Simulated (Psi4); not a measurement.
**CH3Cl (chloromethane) at 4 levels**

We compute a comparison of 4 runs (HF/def2-SVP, PBE0/def2-SVP, AQCC/6-311+G**, CCSD(T)/DZVP) of CH3Cl (chloromethane). 

Program for the calculation: Psi4 1.11.

### 1 The system as given

CH3Cl has 5 atoms, charge 0, and is taken as a singlet. As SMILES, `CCl`. Geometry: relaxed at PBE0-D4/def2-TZVP.

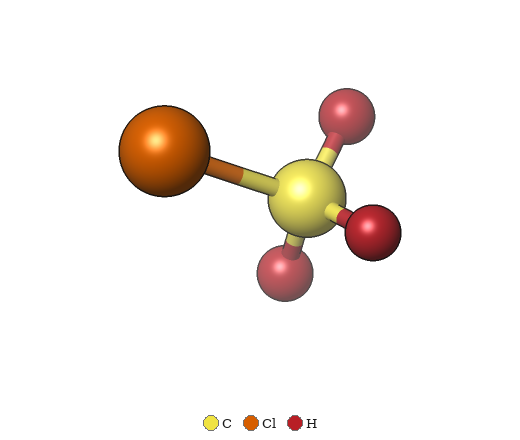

Viewed from a chosen angle; carbon yellow, chlorine orange, hydrogen red.

### 2 Energy and forces at HF/def2-SVP (run 1)

File run.py:

```python
import psi4

psi4.set_memory('1600 MB')
psi4.set_num_threads(1)
psi4.set_output_file('ch3cl.out', False)

m = psi4.geometry("""
0 1
C
Cl 1 1.77297
H 1 1.087452 2 108.65498
H 1 1.087548 3 110.28018 2 118.98597
H 1 1.087527 3 110.28189 4 122.03188
units angstrom
symmetry c1
""")

psi4.set_options({
    'basis': 'def2-SVP',
    'reference': 'rhf',
    'puream': True,
    'e_convergence': 1e-09,
    'd_convergence': 1e-08,
    'scf_type': 'pk',
})

result, w = psi4.gradient("hf", return_wfn=True)
psi4.oeprop(w, "MULLIKEN_CHARGES", "QUADRUPOLE", "WIBERG_LOWDIN_INDICES", title="HF")
print('gradient / Eh bohr^-1')
print(result.np.round(6))
print(f'energy = {w.energy():.10f} Eh')
```

On the command line:

```
$ python run.py
```

ch3cl.out:

```text
[...]
  Running in c1 symmetry.
[...]
  Nuclear repulsion =   51.538279347123733
[...]
  Multiplicity = 1
[...]
  Nalpha       = 13
  Nbeta        = 13
[...]
    Number of basis functions: 47
[...]
   @RHF iter   1:  -498.91108314505334   -3.54607e-01   3.83213e-03 DIIS/ADIIS
[...]
   @RHF iter  10:  -498.93484902560556   -7.38964e-13   1.48785e-09 DIIS
[...]
  @RHF Final Energy:  -498.93484902560556
   => Energetics <=
    Nuclear Repulsion Energy =             51.5382793471237335
    One-Electron Energy =                -790.3751601002302323
    Two-Electron Energy =                 239.9020317275009404
    Total Energy =                       -498.9348490256055584
[...]
  -Total Gradient:
     Atom            X                  Y                   Z
    ------   -----------------  -----------------  -----------------
       1        0.000008750471     0.000076016326     0.005324156028
       2        0.000003307837    -0.000006140411    -0.005272203586
       3       -0.000001352302     0.001682403680    -0.000008727784
       4       -0.001509858307    -0.000878454611    -0.000027313935
       5        0.001499152301    -0.000873824984    -0.000015910724
[...]
 Multipole Moments:
 ------------------------------------------------------------------------------------
     Multipole            Electronic (a.u.)      Nuclear  (a.u.)        Total (a.u.)
 ------------------------------------------------------------------------------------
 L = 1.  Multiply by 2.5417464519 to convert [e a0] to [Debye]
 Dipole X            :         -0.0000002            0.0000053            0.0000050
 Dipole Y            :          0.0001996           -0.0002127           -0.0000131
 Dipole Z            :          4.0896808           -4.9138213           -0.8241405
 Magnitude           :                                                    0.8241405
 L = 2.  Multiply by 1.3450342976 to convert [e a0^2] to [Debye ang]
 Quadrupole XX       :        -20.2790471            5.6871902          -14.5918569
 Quadrupole XY       :         -0.0000129           -0.0000048           -0.0000178
[...]
  Mulliken Charges: (a.u.)
   Center  Symbol    Alpha    Beta     Spin     Total
       1     C     2.98992  2.98992  0.00000  0.02015
       2    CL     8.62580  8.62580  0.00000 -0.25159
       3     H     0.46143  0.46143  0.00000  0.07714
       4     H     0.46142  0.46142  0.00000  0.07715
       5     H     0.46143  0.46143  0.00000  0.07715
   Total alpha = 13.00000, Total beta = 13.00000, Total charge =  0.00000
  Wiberg Bond Indices using Orthogonal Lowdin Orbitals:
[...]
```

The script printed:

```text
gradient / Eh bohr^-1
[[ 9.000e-06  7.600e-05  5.324e-03]
 [ 3.000e-06 -6.000e-06 -5.272e-03]
 [-1.000e-06  1.682e-03 -9.000e-06]
 [-1.510e-03 -8.780e-04 -2.700e-05]
 [ 1.499e-03 -8.740e-04 -1.600e-05]]
energy = -498.9348490256 Eh
```

It took 3 s on 1 thread of Intel Xeon Platinum 8488C (Sapphire Rapids), shared host; peak memory 0.2 GiB.

### 3 Energy and forces at PBE0/def2-SVP (run 2)

File calc.py:

```python
import psi4

psi4.set_memory(1600000000)
psi4.set_num_threads(1)
psi4.core.set_output_file('psi4.out', False)

molecule = psi4.geometry("""
0 1
C     -0.120900     0.010000     0.051300
Cl     1.469400    -0.290800    -0.672500
H     -0.284800    -0.715400     0.844700
H     -0.880000    -0.097100    -0.720100
H     -0.133800     1.019700     0.455100
symmetry c1
""")

psi4.set_options({
    'basis': 'def2-SVP',
    'puream': True,
    'e_convergence': 1e-09,
    'd_convergence': 1e-08,
    'scf_type': 'pk',
    'dft_radial_points': 99,
    'dft_spherical_points': 590,
})

energy_value, wavefunction = psi4.gradient('pbe0', return_wfn=True)
psi4.oeprop(wavefunction, 'MAYER_INDICES', 'LOWDIN_CHARGES', 'WIBERG_LOWDIN_INDICES')
print('gradient / Eh bohr^-1')
print(energy_value.np.round(6))
print(f'energy = {wavefunction.energy():.10f} Eh')
for k, v in sorted(psi4.core.scalar_variables().items()):
    print(f'{k:45s} {v:18.10f}')
```

On the command line:

```
$ python calc.py
```

psi4.out:

```text
[...]
  Running in c1 symmetry.
[...]
  Nuclear repulsion =   51.538287153676670
[...]
  Multiplicity = 1
[...]
  Nalpha       = 13
  Nbeta        = 13
[...]
    Number of basis functions: 47
[...]
   @RKS iter   1:  -499.63514508330468   -1.88440e-01   8.97366e-03 ADIIS/DIIS
[...]
   @RKS iter   9:  -499.72842283333586   -5.57066e-12   2.82655e-09 DIIS
[...]
    Orbital Energies [Eh]
    ---------------------
    Doubly Occupied:
       1A   -101.660056     2A    -10.285133     3A     -9.512235
       4A     -7.253929     5A     -7.243416     6A     -7.243416
       7A     -0.869510     8A     -0.686223     9A     -0.461901
      10A     -0.461877    11A     -0.423978    12A     -0.300443
      13A     -0.300437
[...]
  @RKS Final Energy:  -499.72842283333586
   => Energetics <=
    Nuclear Repulsion Energy =             51.5382871536766700
    One-Electron Energy =                -790.6181693471208973
    Two-Electron Energy =                 265.4919253216552306
    DFT Exchange-Correlation Energy =     -26.1404659615469050
    Empirical Dispersion Energy =           0.0000000000000000
    VV10 Nonlocal Energy =                  0.0000000000000000
    Total Energy =                       -499.7284228333358556
[...]
 Multipole Moments:
 ------------------------------------------------------------------------------------
     Multipole            Electronic (a.u.)      Nuclear  (a.u.)        Total (a.u.)
 ------------------------------------------------------------------------------------
 L = 1.  Multiply by 2.5417464519 to convert [e a0] to [Debye]
 Dipole X            :          3.7453278           -4.4075765           -0.6622487
 Dipole Y            :         -0.7085565            0.8338383            0.1252817
 Dipole Z            :         -1.7044941            2.0058950            0.3014009
 Magnitude           :                                                    0.7383165
[...]
  -Total Gradient:
     Atom            X                  Y                   Z
    ------   -----------------  -----------------  -----------------
       1       -0.005801035874     0.001051685174     0.002697615646
       2       -0.002228605091     0.000427487639     0.001013052087
       3        0.001855125370     0.003910680137    -0.004895865119
       4        0.005165365490     0.000424666765     0.003872940480
       5        0.001010177208    -0.005814772083    -0.002688168542
[...]
```

The script printed:

```text
gradient / Eh bohr^-1
[[-0.005801  0.001052  0.002698]
 [-0.002229  0.000427  0.001013]
 [ 0.001855  0.003911 -0.004896]
 [ 0.005165  0.000425  0.003873]
 [ 0.00101  -0.005815 -0.002688]]
energy = -499.7284228333 Eh
CURRENT ENERGY                                   -499.7284228333
CURRENT REFERENCE ENERGY                         -499.7284228333
DD SOLVATION ENERGY                                 0.0000000000
DFT FUNCTIONAL TOTAL ENERGY                      -499.7284228333
DFT TOTAL ENERGY                                 -499.7284228333
DFT VV10 ENERGY                                     0.0000000000
DFT XC ENERGY                                     -26.1404659615
GRID ELECTRONS ALPHA                               13.0000000214
GRID ELECTRONS BETA                                13.0000000214
GRID ELECTRONS TOTAL                               26.0000000429
NUCLEAR REPULSION ENERGY                           51.5382871537
ONE-ELECTRON ENERGY                              -790.6181693471
PCM POLARIZATION ENERGY                             0.0000000000
PE ENERGY                                           0.0000000000
SCF ITERATION ENERGY                             -499.7284228333
SCF ITERATIONS                                      9.0000000000
SCF TOTAL ENERGY                                 -499.7284228333
TWO-ELECTRON ENERGY                               265.4919253217
XC GRID RADIAL POINTS                              99.0000000000
XC GRID SPHERICAL POINTS                          590.0000000000
XC GRID TOTAL POINTS                           275908.0000000000
```

Run time: 9.3 s. Hardware: 1 thread of Intel Xeon Platinum 8488C (Sapphire Rapids), shared host; peak memory 0.57 GiB.

Run 3 isn't shown in full; the table further down has it.

### 4 The energy at CCSD(T)/DZVP (DKH2, Cholesky decomposition, Cholesky for correlation) (run 4)

File run.py:

```python
import psi4

psi4.set_memory(1600000000)
psi4.set_num_threads(1)
psi4.core.set_output_file('run.log', False)

m = psi4.geometry("""
C     -0.120900     0.010000     0.051300
Cl     1.469400    -0.290800    -0.672500
H     -0.284800    -0.715400     0.844700
H     -0.880000    -0.097100    -0.720100
H     -0.133800     1.019700     0.455100
""")

psi4.set_options({
    'basis': 'DZVP',
    'freeze_core': True,
    'cc_type': 'cd',
    'scf_type': 'cd',
    'relativistic': 'dkh',
    'dkh_order': 2,
})

e = psi4.energy("ccsd(t)", molecule=m)
print(f'ccsd(t) energy: {e:.10f} Eh')
for k, v in sorted(psi4.core.scalar_variables().items()):
    print(f'{k:45s} {v:18.10f}')
```

On the command line:

```
$ python run.py
```

run.log:

```text
[...]
  Running in c1 symmetry.
[...]
  Nuclear repulsion =   51.538287153676670
[...]
  Multiplicity = 1
[...]
  Nalpha       = 13
  Nbeta        = 13
[...]
    Number of basis functions: 38
[...]
   @RHF iter   1:  -500.24349132593062   -3.69166e-01   4.71746e-03 DIIS/ADIIS
[...]
   @RHF iter  10:  -500.26849311417271   -1.36424e-12   2.76590e-09 DIIS
[...]
    Orbital Energies [Eh]
    ---------------------
    Doubly Occupied:
       1A   -105.219787     2A    -11.289408     3A    -10.618780
       4A     -8.042435     5A     -8.038805     6A     -8.038804
       7A     -1.138828     8A     -0.919565     9A     -0.624077
      10A     -0.624043    11A     -0.550784    12A     -0.437313
      13A     -0.437254
[...]
  @RHF Final Energy:  -500.26849311417271
   => Energetics <=
    Nuclear Repulsion Energy =             51.5382871536766700
    One-Electron Energy =                -791.6537950926851863
    Two-Electron Energy =                 239.8470148248357532
    Total Energy =                       -500.2684931141727134
[...]
 Multipole Moments:
 ------------------------------------------------------------------------------------
     Multipole            Electronic (a.u.)      Nuclear  (a.u.)        Total (a.u.)
 ------------------------------------------------------------------------------------
 L = 1.  Multiply by 2.5417464519 to convert [e a0] to [Debye]
 Dipole X            :          3.6129190           -4.4075765           -0.7946574
 Dipole Y            :         -0.6835809            0.8338383            0.1502574
 Dipole Z            :         -1.6441930            2.0058950            0.3617020
 Magnitude           :                                                    0.8859379
[...]
      * MP2 total energy:                  -500.527240799736
[...]
      * CCSD total energy:                 -500.555736433573
[...]
      * CCSD(T) total energy                -500.562053247940
[...]
```

The script printed:

```text
ccsd(t) energy: -500.5620532479 Eh
(T) CORRECTION ENERGY                              -0.0063168144
CC D1 DIAGNOSTIC                                    0.0199800486
CC T1 DIAGNOSTIC                                    0.0073673244
CCSD CORRELATION ENERGY                            -0.2872433194
CCSD DOUBLES ENERGY                                -0.2872433194
CCSD ITERATIONS                                    12.0000000000
CCSD OPPOSITE-SPIN CORRELATION ENERGY              -0.2280245676
CCSD SAME-SPIN CORRELATION ENERGY                  -0.0592187518
CCSD SINGLES ENERGY                                 0.0000000000
CCSD TOTAL ENERGY                                -500.5557364336
CCSD(T) CORRELATION ENERGY                         -0.2935601338
CCSD(T) TOTAL ENERGY                             -500.5620532479
CURRENT CORRELATION ENERGY                         -0.2935601338
CURRENT ENERGY                                   -500.5620532479
CURRENT REFERENCE ENERGY                         -500.2684931142
DD SOLVATION ENERGY                                 0.0000000000
HF KINETIC ENERGY                                 497.6533337670
HF POTENTIAL ENERGY                              -997.9218268812
HF TOTAL ENERGY                                  -500.2684931142
HF VIRIAL RATIO                                     2.0052549821
MP2 CORRELATION ENERGY                             -0.2587476856
MP2 DOUBLES ENERGY                                 -0.2587476856
MP2 OPPOSITE-SPIN CORRELATION ENERGY               -0.1962953312
MP2 SAME-SPIN CORRELATION ENERGY                   -0.0624523543
MP2 SINGLES ENERGY                                  0.0000000000
MP2 TOTAL ENERGY                                 -500.5272407997
NAUX (CC)                                         187.0000000000
NAUX (SCF)                                        187.0000000000
NUCLEAR REPULSION ENERGY                           51.5382871537
ONE-ELECTRON ENERGY                              -791.6537950927
PCM POLARIZATION ENERGY                             0.0000000000
PE ENERGY                                           0.0000000000
SCF ITERATION ENERGY                             -500.2684931142
SCF ITERATIONS                                     10.0000000000
SCF TOTAL ENERGY                                 -500.2684931142
TWO-ELECTRON ENERGY                               239.8470148248
```

Run time: 3.9 s. Hardware: 1 thread of Intel Xeon Platinum 8488C (Sapphire Rapids), shared host; peak memory 0.2 GiB.

### 5 The series

| run | level | task | integrals | integral approximation | energy (Eh) | HOMO energy (eV) | LUMO energy (eV) | HOMO–LUMO gap (eV) | wall time |
| --- | --- | --- | --- | --- | --- | --- | --- | --- | --- |
| 1 | HF/def2-SVP | gradient | pk | none | -498.934849 | -11.65 | 4.72 | 16.37 | 3 s |
| 2 | PBE0/def2-SVP | gradient | pk | none | -499.728423 | -8.18 | 1.45 | 9.62 | 9.3 s |
| 3 | AQCC/6-311+G** (density fitting) | energy | df | program's default | -499.455374 | -11.87 | 1.81 | 13.68 | 5.7 s |
| 4 | CCSD(T)/DZVP (DKH2, Cholesky decomposition, Cholesky for correlation) | energy | cd | Cholesky | -500.562053 | -11.90 | 4.68 | 16.57 | 3.9 s |

### 6 What came out

| quantity | value |
| --- | --- |
| run 4: total energy | -500.56205 Eh |
| run 4: HOMO energy (Hartree–Fock orbitals) | -11.90 eV |
| run 4: LUMO energy (Hartree–Fock orbitals) | 4.68 eV |
| run 4: HOMO–LUMO gap (Hartree–Fock orbitals) | 16.57 eV |
| run 4: correlation energy (6 core orbitals frozen) | -293.6 mEh |
| run 4: (T) correction | -6.32 mEh |
| run 4: T1 diagnostic | 0.007 |

In words: Some runs of one species differ in core potentials or relativity; totals across that change don't compare. All runs together took 22 s, the longest 9.3 s.
